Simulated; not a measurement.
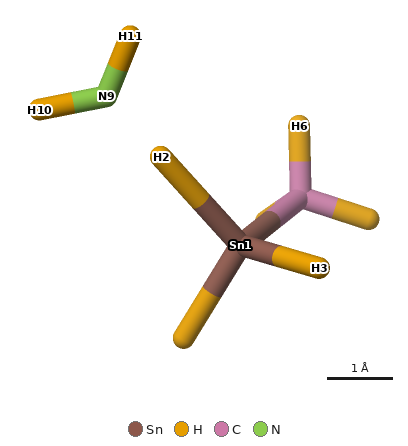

*The structure as given in the input (stick view, seen at a tilt; atoms are numbered from 1 in the order of the input). Sticks mark near contacts.*

# Run report: CH$_{8}$NSn, geometry relaxation

The run: geometry relaxation of CH$_{8}$NSn, multiplicity 2. Method and program: UKS r2SCAN/def2-SVP.

The input holds or restrains some coordinates. It belongs to a series of runs on one base structure; here: pulled along the bonds that form and break, towards end A. Figures and captions count atoms from 1; the log counts them from 0 in places.

Input file:
```yaml
crystal:
  periodic: [false, false, false]
  atoms:
    - { symbol: Sn, position_ang: [0.0, 0.0, 0.0] }
    - { symbol: H, position_ang: [0.0, 0.0, 1.99] }
    - { symbol: H, position_ang: [1.6408, 0.0, -0.5794] }
    - { symbol: C, position_ang: [-1.0126, 1.7544, -0.716] }
    - { symbol: H, position_ang: [-2.0653, 1.5008, -0.9603] }
    - { symbol: H, position_ang: [-0.9943, 2.5391, 0.069] }
    - { symbol: H, position_ang: [-0.5023, 2.131, -1.6269] }
    - { symbol: H, position_ang: [-0.8195, -1.4198, -0.5794] }
    - { symbol: "N", position_ang: [0.0, 0.0, 3.35] }
    - { symbol: H, position_ang: [-0.496, -0.7725, 3.88] }
    - { symbol: H, position_ang: [0.496, 0.7725, 3.88] }
magnetization:
  spin_polarized: true
  initial_magnetization: 1
basis:
  gaussian: { orbitals: def2-SVP }
hamiltonian:
  xc: r2scan
relax:
  f_tol: 0.15
  max_steps: 25
  restrain:
    - { distance: [1, 8], at: 2.26, k: 30.0 }
    - { distance: [0, 1], at: 1.74, k: 30.0 }
```

Launched with:
```bash
dft run input.yaml --threads 4 --pin off --max-ram 5120MiB --backend cpu --events-out ev --progress --plain --runs-dir out
```

Log:
```
The last accepted step is kept in [file] (removed where the run ends without a failure and the disk answers)
Engine: dft, aarch64-unknown-linux-gnu
Functional definition: r2SCAN
  parameter k0 = 0.174
  parameter k1 = 0.065
  parameter a1 = 4.9479
  exchange = r2scan_x(k0 = k0, k1 = k1, a1 = a1)
  correlation = r2scan_c
1085 factors; their error is unknown
mean field evaluation 1: about -8472.2883 eV, gradient 5.0e1 eV
mean field evaluation 2: about -8406.5842 eV, gradient 9.7e1 eV
mean field evaluation 4: about -8483.3972 eV, gradient 9.1e0 eV
mean field evaluation 8: about -8484.0051 eV, gradient 2.9e-1 eV
mean field evaluation 16: about -8483.9758 eV, gradient 3.2e-3 eV
mean field evaluation 32: about -8480.9183 eV, gradient 1.8e1 eV
mean field -8483.97576121 eV, -311.7803585790 hartree, gradient 3.3e-6 eV, S^2 0.755567; 3 other end points of the search recorded, 0 dependent functions left out
the calculation of the forces begins
reference -8483.97577625 eV, -311.7803591318 hartree; 22, 21 occupied and 72, 73 virtual orbitals, 1085 factors
relax step   1: F+E_penalty+E_count = -8483.97576121 eV  Δ(F+E_penalty+E_count) = +0.000e0 eV  max|allowed force component| = 3.997e0 eV/Å  E_restraint = 13.08750000 eV  max|allowed force component, restraints' pulls added| = 3.050e1 eV/Å  Δτ_max = 0.0000 Å  (86 SCF iters, accepted)
  distance H 1 - N 8 = 1.3600 Å
  distance Sn 0 - H 1 = 1.9900 Å
these checks for a lower state are left out or cut short: starts, cluster_reference, orbital_swaps, neighbouring_geometries, increment
1085 factors; their error is unknown
mean field -8483.44859173 eV, -311.7609854583 hartree, gradient 1.6e-5 eV, S^2 0.754625; 0 other end points of the search recorded, 0 dependent functions left out
the calculation of the forces begins
reference -8483.44860655 eV, -311.7609860027 hartree; 22, 21 occupied and 72, 73 virtual orbitals, 1085 factors
relax step   2: F+E_penalty+E_count = -8483.44859173 eV  Δ(F+E_penalty+E_count) = +5.272e-1 eV  max|allowed force component| = 1.541e0 eV/Å  E_restraint = 5.00004070 eV  max|allowed force component, restraints' pulls added| = 1.858e1 eV/Å  Δτ_max = 0.1949 Å  (61 SCF iters, accepted)
  distance H 1 - N 8 = 1.6844 Å
  distance Sn 0 - H 1 = 1.7848 Å
these checks for a lower state are left out or cut short: starts, cluster_reference, orbital_swaps, neighbouring_geometries, increment
1085 factors; their error is unknown
mean field -8483.44279164 eV, -311.7607723088 hartree, gradient 2.3e-5 eV, S^2 0.754628; 0 other end points of the search recorded, 0 dependent functions left out
the calculation of the forces begins
reference -8483.44280649 eV, -311.7607728544 hartree; 22, 21 occupied and 72, 73 virtual orbitals, 1085 factors
relax step   3: F+E_penalty+E_count = -8483.44279164 eV  Δ(F+E_penalty+E_count) = +5.800e-3 eV  max|allowed force component| = 2.250e0 eV/Å  E_restraint = 1.00940197 eV  max|allowed force component, restraints' pulls added| = 4.881e0 eV/Å  Δτ_max = 0.1945 Å  (50 SCF iters, accepted)
  distance H 1 - N 8 = 2.0221 Å
  distance Sn 0 - H 1 = 1.6366 Å
these checks for a lower state are left out or cut short: starts, cluster_reference, orbital_swaps, neighbouring_geometries, increment
1085 factors; their error is unknown
mean field evaluation 64: about -8483.5060 eV, gradient 7.0e0 eV
mean field -8483.92307524 eV, -311.7784224056 hartree, gradient 3.2e-5 eV, S^2 0.754571; 0 other end points of the search recorded, 0 dependent functions left out
the calculation of the forces begins
reference -8483.92309016 eV, -311.7784229538 hartree; 22, 21 occupied and 72, 73 virtual orbitals, 1085 factors
relax step   4: F+E_penalty+E_count = -8483.92307524 eV  Δ(F+E_penalty+E_count) = -4.803e-1 eV  max|allowed force component| = 1.337e0 eV/Å  E_restraint = 0.07565348 eV  max|allowed force component, restraints' pulls added| = 1.502e0 eV/Å  Δτ_max = 0.1939 Å  (40 SCF iters, accepted)
  distance H 1 - N 8 = 2.2083 Å
  distance Sn 0 - H 1 = 1.6913 Å
these checks for a lower state are left out or cut short: starts, cluster_reference, orbital_swaps, neighbouring_geometries, increment
1085 factors; their error is unknown
mean field -8484.30762416 eV, -311.7925543177 hartree, gradient 1.7e-5 eV, S^2 0.754415; 0 other end points of the search recorded, 0 dependent functions left out
the calculation of the forces begins
reference -8484.30763893 eV, -311.7925548603 hartree; 22, 21 occupied and 72, 73 virtual orbitals, 1085 factors
relax step   5: F+E_penalty+E_count = -8484.30762416 eV  Δ(F+E_penalty+E_count) = -3.845e-1 eV  max|allowed force component| = 6.413e-1 eV/Å  E_restraint = 0.02798939 eV  max|allowed force component, restraints' pulls added| = 1.474e0 eV/Å  Δτ_max = 0.1947 Å  (39 SCF iters, accepted)
  distance H 1 - N 8 = 2.3021 Å
  distance Sn 0 - H 1 = 1.7304 Å
these checks for a lower state are left out or cut short: starts, cluster_reference, orbital_swaps, neighbouring_geometries, increment
1085 factors; their error is unknown
mean field -8484.29442221 eV, -311.7920691549 hartree, gradient 1.6e-5 eV, S^2 0.754398; 0 other end points of the search recorded, 0 dependent functions left out
the calculation of the forces begins
reference -8484.29443675 eV, -311.7920696891 hartree; 22, 21 occupied and 72, 73 virtual orbitals, 1085 factors
relax step   6: F+E_penalty+E_count = -8484.29442221 eV  Δ(F+E_penalty+E_count) = +1.320e-2 eV  max|allowed force component| = 5.185e-1 eV/Å  E_restraint = 0.00376449 eV  max|allowed force component, restraints' pulls added| = 7.539e-1 eV/Å  Δτ_max = 0.1317 Å  (39 SCF iters, accepted)
  distance H 1 - N 8 = 2.2738 Å
  distance Sn 0 - H 1 = 1.7322 Å
these checks for a lower state are left out or cut short: starts, cluster_reference, orbital_swaps, neighbouring_geometries, increment
1085 factors; their error is unknown
mean field -8484.30123724 eV, -311.7923196028 hartree, gradient 2.1e-5 eV, S^2 0.754673; 0 other end points of the search recorded, 0 dependent functions left out
the calculation of the forces begins
reference -8484.30125207 eV, -311.7923201475 hartree; 22, 21 occupied and 72, 73 virtual orbitals, 1085 factors
relax step   7: F+E_penalty+E_count = -8484.30123724 eV  Δ(F+E_penalty+E_count) = -6.815e-3 eV  max|allowed force component| = 1.137e0 eV/Å  E_restraint = 0.00045624 eV  max|allowed force component, restraints' pulls added| = 1.116e0 eV/Å  Δτ_max = 0.1956 Å  (38 SCF iters, accepted)
  distance H 1 - N 8 = 2.2559 Å
  distance Sn 0 - H 1 = 1.7437 Å
these checks for a lower state are left out or cut short: starts, cluster_reference, orbital_swaps, neighbouring_geometries, increment
1085 factors; their error is unknown
mean field evaluation 96: about -8484.1887 eV, gradient 4.6e0 eV
mean field -8484.34835219 eV, -311.7940510453 hartree, gradient 9.6e-6 eV, S^2 0.754448; 0 other end points of the search recorded, 0 dependent functions left out
the calculation of the forces begins
reference -8484.34836682 eV, -311.7940515826 hartree; 22, 21 occupied and 72, 73 virtual orbitals, 1085 factors
relax step   8: F+E_penalty+E_count = -8484.34835219 eV  Δ(F+E_penalty+E_count) = -4.711e-2 eV  max|allowed force component| = 2.628e-1 eV/Å  E_restraint = 0.00032675 eV  max|allowed force component, restraints' pulls added| = 2.505e-1 eV/Å  Δτ_max = 0.1431 Å  (39 SCF iters, accepted)
  distance H 1 - N 8 = 2.2626 Å
  distance Sn 0 - H 1 = 1.7361 Å
these checks for a lower state are left out or cut short: starts, cluster_reference, orbital_swaps, neighbouring_geometries, increment
1085 factors; their error is unknown
mean field -8484.35892519 eV, -311.7944395958 hartree, gradient 4.1e-5 eV, S^2 0.754494; 0 other end points of the search recorded, 0 dependent functions left out
the calculation of the forces begins
reference -8484.35893977 eV, -311.7944401313 hartree; 22, 21 occupied and 72, 73 virtual orbitals, 1085 factors
relax step   9: F+E_penalty+E_count = -8484.35892519 eV  Δ(F+E_penalty+E_count) = -1.057e-2 eV  max|allowed force component| = 1.510e-1 eV/Å  E_restraint = 0.00044969 eV  max|allowed force component, restraints' pulls added| = 2.272e-2 eV/Å  Δτ_max = 0.1342 Å  (33 SCF iters, accepted)
  distance H 1 - N 8 = 2.2599 Å
  distance Sn 0 - H 1 = 1.7345 Å
1085 factors; their error is unknown
mean field evaluation 128: about -8484.3589 eV, gradient 2.1e-3 eV
```

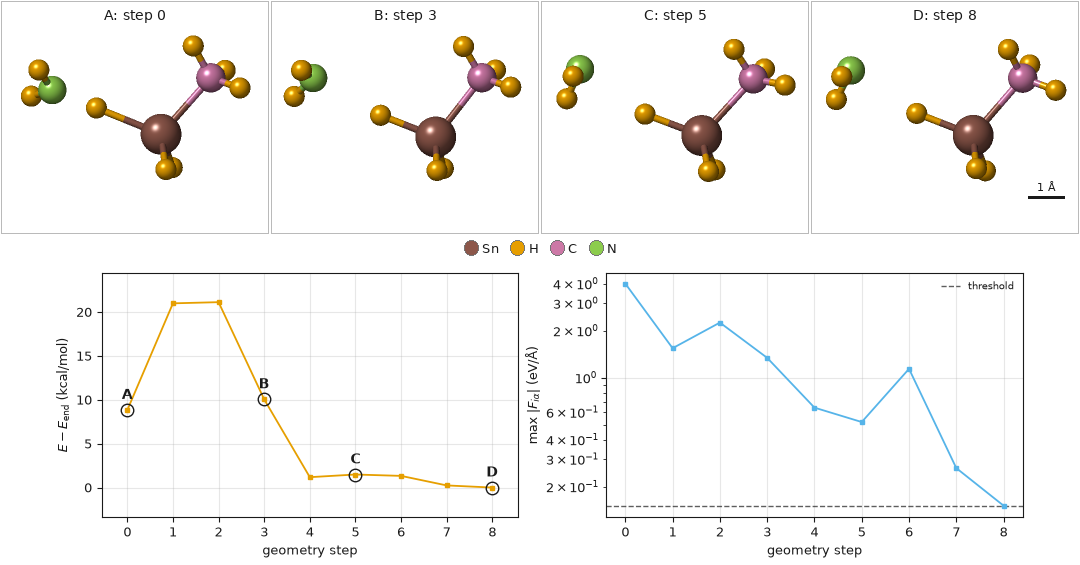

*Frames of the restrained relaxation (ball-and-stick view, seen on its broad side) above the curves, on which the letters mark them (the first geometry is step 0 here and step 1 in the log).*

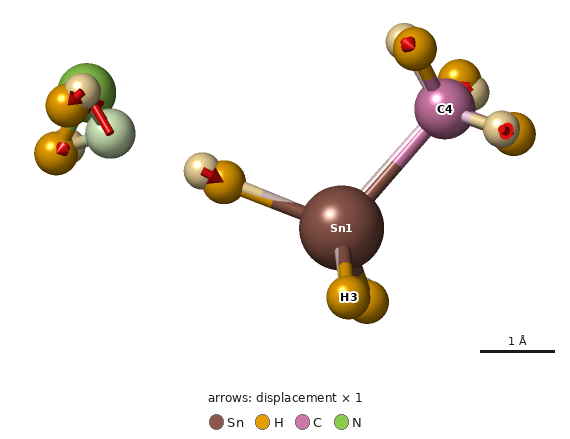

*Start (faint) and end (solid) with the displacements as red arrows, at true length (ball-and-stick view, seen on its broad side). The two geometries are laid on each other by the best rigid fit.*

N9 moves most after the best rigid fit: 0.69 Å. By element the largest moves are N 0.69 Å, H 0.33 Å, Sn 0.08 Å, C 0.05 Å. Among the contacts that change: Sn1–H2 1.990 → 1.735 Å, N9–H10 1.060 → 1.036 Å, Sn1–H3 1.740 → 1.717 Å, C4–H5 1.110 → 1.099 Å. Among the angles that change: H10–N9–H11 120.0° → 100.8°. The energy falls by 8.84 kcal/mol in 8 geometry steps. The largest force component goes from 4 to 0.15 eV/Å. (Atoms are counted from 1 in the order of the input.)

```
mean field -8484.35892519 eV, -311.7944395958 hartree, gradient 4.1e-5 eV, S^2 0.754494; 1 other end points of the search recorded, 0 dependent functions left out
the calculation of the forces begins
reference -8484.35893977 eV, -311.7944401313 hartree; 22, 21 occupied and 72, 73 virtual orbitals, 1085 factors
Total energy: -8484.35893977 eV, -311.7944401313 hartree
Atom 0 at     0.027593     0.010515    -0.071668 Å, force    -0.027374     0.011156     0.150951 eV/Å
Atom 1 at    -0.021571    -0.051924     1.661037 Å, force     0.006476     0.001989    -0.144800 eV/Å
Atom 2 at     1.664740     0.047289    -0.587890 Å, force     0.013688     0.006259     0.008709 eV/Å
Atom 3 at    -1.015143     1.766493    -0.767910 Å, force     0.003617    -0.009752    -0.002864 eV/Å
Atom 4 at    -2.099364     1.585111    -0.758293 Å, force     0.004717     0.000962     0.010727 eV/Å
Atom 5 at    -0.792099     2.621256    -0.113574 Å, force     0.011849    -0.006619    -0.006243 eV/Å
Atom 6 at    -0.700837     2.006934    -1.793771 Å, force    -0.010643    -0.001463     0.001055 eV/Å
Atom 7 at    -0.707766    -1.407022    -0.701754 Å, force     0.001444    -0.001085     0.000745 eV/Å
Atom 8 at    -0.399059     0.213663     3.873287 Å, force     0.000910    -0.002760     0.000305 eV/Å
Atom 9 at    -0.290731    -0.811699     3.970589 Å, force    -0.004534     0.002424    -0.005789 eV/Å
Atom 10 at     0.581037     0.524884     3.996947 Å, force    -0.000151    -0.001110    -0.012795 eV/Å
Dipole moment:     0.225707    -0.066460    -0.008957 e Å
```

Trajectory as extended XYZ (Å, eV, eV/Å), 9 frames, from step=1 to step=9:
```
11
Properties=species:S:1:pos:R:3:forces:R:3 step=1 energy=-8483.97576
Sn    0.0000    0.0000    0.0000    0.2212  -0.3073  -0.4371
H     0.0000    0.0000    1.9900    0.0071  -0.0260   3.9971
H     1.6408    0.0000   -0.5794   -0.1668  -0.0472   0.0815
C    -1.0126    1.7544   -0.7160   -0.2893   0.4283  -0.0977
H    -2.0653    1.5008   -0.9603    0.3335   0.1175   0.1055
H    -0.9943    2.5391    0.0690   -0.0433  -0.2048  -0.3166
H    -0.5023    2.1310   -1.6269   -0.1501  -0.0926   0.2768
H    -0.8195   -1.4198   -0.5794    0.1124   0.1104   0.0744
N     0.0000    0.0000    3.3500   -0.1043   0.0756  -1.3892
H    -0.4960   -0.7725    3.8800    0.9384   1.3748  -1.1508
H     0.4960    0.7725    3.8800   -0.8589  -1.4288  -1.1439
11
Properties=species:S:1:pos:R:3:forces:R:3 step=2 energy=-8483.44859
Sn    0.0033   -0.0043    0.0103    0.2653  -0.2950   0.0258
H     0.0001   -0.0006    1.7951    0.1107  -0.1080   0.0303
H     1.6375   -0.0012   -0.5775   -0.1677  -0.0368  -0.1006
C    -1.0147    1.7575   -0.7162   -0.0547   0.1425  -0.1660
H    -2.0623    1.5026   -0.9590    0.1771   0.1165   0.0376
H    -0.9954    2.5382    0.0653   -0.0339  -0.0934  -0.1808
H    -0.5041    2.1303   -1.6238   -0.1729  -0.0140   0.1696
H    -0.8170   -1.4176   -0.5776    0.1181   0.1235  -0.0719
N    -0.0025    0.0017    3.4795   -1.5410   1.0014  -1.5279
H    -0.4958   -0.7742    3.9054    0.7846  -0.2022   0.8874
H     0.4977    0.7730    3.9055    0.5144  -0.6346   0.8965
11
Properties=species:S:1:pos:R:3:forces:R:3 step=3 energy=-8483.44279
Sn    0.0100   -0.0112   -0.0358    0.0266  -0.0658  -1.0242
H     0.0052   -0.0052    1.6007    0.0428  -0.0693   1.1784
H     1.6361   -0.0018   -0.5848    0.0127  -0.0442  -0.1921
C    -1.0151    1.7592   -0.7205    0.0114   0.0188  -0.1509
H    -2.0601    1.5053   -0.9594    0.0753   0.1010  -0.0092
H    -0.9956    2.5361    0.0620    0.0057  -0.0931  -0.1025
H    -0.5079    2.1322   -1.6233   -0.1489   0.0895   0.0161
H    -0.8152   -1.4164   -0.5835    0.0618  -0.0003  -0.1674
N    -0.0649    0.0422    3.6210   -1.3768   0.8612  -2.2496
H    -0.4807   -0.8081    3.9650    0.7495  -0.2283   1.3411
H     0.5350    0.7733    3.9655    0.5400  -0.5695   1.3603
11
Properties=species:S:1:pos:R:3:forces:R:3 step=4 energy=-8483.92308
Sn    0.0125   -0.0170   -0.1551    0.0378  -0.0040   0.3998
H     0.0326   -0.0287    1.5361    0.0177  -0.0582   0.4668
H     1.6517   -0.0080   -0.6214    0.1077  -0.0431  -0.2969
C    -1.0191    1.7678   -0.7410   -0.0057   0.0258  -0.1713
H    -2.0647    1.5161   -0.9652   -0.0112   0.0894  -0.0681
H    -0.9918    2.5274    0.0559    0.0653  -0.1224  -0.0374
H    -0.5217    2.1541   -1.6388   -0.1493   0.1864  -0.1075
H    -0.8165   -1.4313   -0.6184   -0.0085  -0.1130  -0.2730
N    -0.2024    0.1297    3.7261   -1.3370   1.0043  -1.0767
H    -0.4107   -0.8201    4.0632    1.1582   0.2833   0.6033
H     0.5768    0.7155    4.0655    0.1249  -1.2484   0.5611
11
Properties=species:S:1:pos:R:3:forces:R:3 step=5 energy=-8484.30762
Sn    0.0163   -0.0189   -0.1640    0.0564  -0.0621   0.5472
H     0.0594   -0.0541    1.5656   -0.0150  -0.0174  -0.0474
H     1.6573   -0.0151   -0.6636   -0.0284  -0.0357  -0.1671
C    -1.0185    1.7680   -0.7622    0.0047   0.0062   0.0199
H    -2.0681    1.5275   -0.9751   -0.0370   0.0320  -0.0487
H    -0.9804    2.5079    0.0517    0.0343  -0.0500  -0.0473
H    -0.5420    2.1828   -1.6580   -0.0485   0.0956  -0.0966
H    -0.8111   -1.4384   -0.6560    0.0595   0.0132  -0.1420
N    -0.3434    0.2309    3.8142   -0.6413  -0.3084  -0.0349
H    -0.3009   -0.7780    4.0772    0.1895   0.3912  -0.0902
H     0.5784    0.5928    4.0771    0.4259  -0.0646   0.1071
11
Properties=species:S:1:pos:R:3:forces:R:3 step=6 energy=-8484.29442
Sn    0.0306   -0.0112   -0.0364   -0.1064   0.1718  -0.5185
H     0.0363   -0.0609    1.6950   -0.0230   0.0599  -0.2033
H     1.6264   -0.0362   -0.6694    0.0827   0.0231   0.1326
C    -1.0054    1.7592   -0.7923   -0.0102  -0.0408   0.3623
H    -2.0738    1.5342   -0.9272    0.0171  -0.0296   0.0760
H    -0.9033    2.5017    0.0113   -0.1262   0.1822  -0.0527
H    -0.6284    2.2039   -1.7278    0.2065  -0.2958   0.0973
H    -0.7400   -1.4036   -0.6788   -0.0463  -0.0658   0.1108
N    -0.3909    0.2443    3.9073   -0.4244   0.0176  -0.0764
H    -0.2900   -0.7821    3.9628    0.0693  -0.0663   0.0291
H     0.5852    0.5562    3.9625    0.3610   0.0438   0.0429
11
Properties=species:S:1:pos:R:3:forces:R:3 step=7 energy=-8484.30124
Sn    0.0185   -0.0102   -0.1257   -0.0567   0.1098   0.4577
H     0.0077   -0.0326    1.6178    0.0561  -0.0561  -0.2335
H     1.6420   -0.0254   -0.6889   -0.0212   0.0279  -0.0109
C    -1.0210    1.7770   -0.7669    0.1313   0.0302  -0.2686
H    -2.0800    1.5420   -0.9464    0.0066   0.0034  -0.0033
H    -0.9594    2.5843   -0.0179    0.0827  -0.1627  -0.0545
H    -0.5638    2.1183   -1.7145   -0.1598   0.0240   0.1776
H    -0.7670   -1.4244   -0.6978   -0.0132   0.0135  -0.0412
N    -0.3671    0.2235    3.8276    1.1368  -0.3293   0.6352
H    -0.2566   -0.7970    4.0617   -0.2161   0.4961  -0.2307
H     0.5934    0.5501    4.1579   -0.9464  -0.1566  -0.4276
11
Properties=species:S:1:pos:R:3:forces:R:3 step=8 energy=-8484.34835
Sn    0.0167   -0.0001   -0.0781   -0.0383   0.0237   0.1506
H    -0.0083   -0.0596    1.6568    0.0180   0.0192  -0.1834
H     1.6409    0.0172   -0.6295    0.0402  -0.0033   0.0159
C    -1.0142    1.7621   -0.7755   -0.0342   0.0457   0.0130
H    -2.0916    1.5565   -0.8615    0.0302   0.0044   0.0226
H    -0.8664    2.5887   -0.0651    0.0008  -0.0144  -0.0181
H    -0.6302    2.0651   -1.7606    0.0011  -0.0260   0.0111
H    -0.7522   -1.4016   -0.6992   -0.0003  -0.0372   0.0005
N    -0.3676    0.2259    3.8723   -0.2628   0.0930  -0.0448
H    -0.2569   -0.7990    3.9186    0.0529  -0.1130   0.0277
H     0.5767    0.5503    4.1287    0.1923   0.0078   0.0047
11
Properties=species:S:1:pos:R:3:forces:R:3 step=9 energy=-8484.35893
Sn    0.0276    0.0105   -0.0717   -0.0274   0.0112   0.1510
H    -0.0216   -0.0519    1.6610    0.0065   0.0020  -0.1448
H     1.6647    0.0473   -0.5879    0.0137   0.0063   0.0087
C    -1.0151    1.7665   -0.7679    0.0036  -0.0098  -0.0029
H    -2.0994    1.5851   -0.7583    0.0047   0.0010   0.0107
H    -0.7921    2.6213   -0.1136    0.0118  -0.0066  -0.0062
H    -0.7008    2.0069   -1.7938   -0.0106  -0.0015   0.0011
H    -0.7078   -1.4070   -0.7018    0.0014  -0.0011   0.0007
N    -0.3991    0.2137    3.8733    0.0009  -0.0028   0.0003
H    -0.2907   -0.8117    3.9706   -0.0045   0.0024  -0.0058
H     0.5810    0.5249    3.9969   -0.0002  -0.0011  -0.0128
```

Key numbers:

```json
{"quantity": "outcome", "value": "converged under the restraints of the input"}
{"quantity": "total energy", "value": "−8484.3589 eV"}
{"quantity": "mean-field energy", "value": "−8484.3589 eV"}
{"quantity": "⟨S²⟩", "value": "0.754"}
{"quantity": "largest force (length of the vector) at the end, held atoms and coordinates included", "value": "0.154 eV/Å"}
{"quantity": "hardware", "value": "4 threads of Arm Neoverse V2, 24 GiB of memory available, shared host"}
{"quantity": "wall time", "value": "26 s (CPU time 100 s)"}
{"quantity": "peak memory", "value": "0.26 GiB"}
```
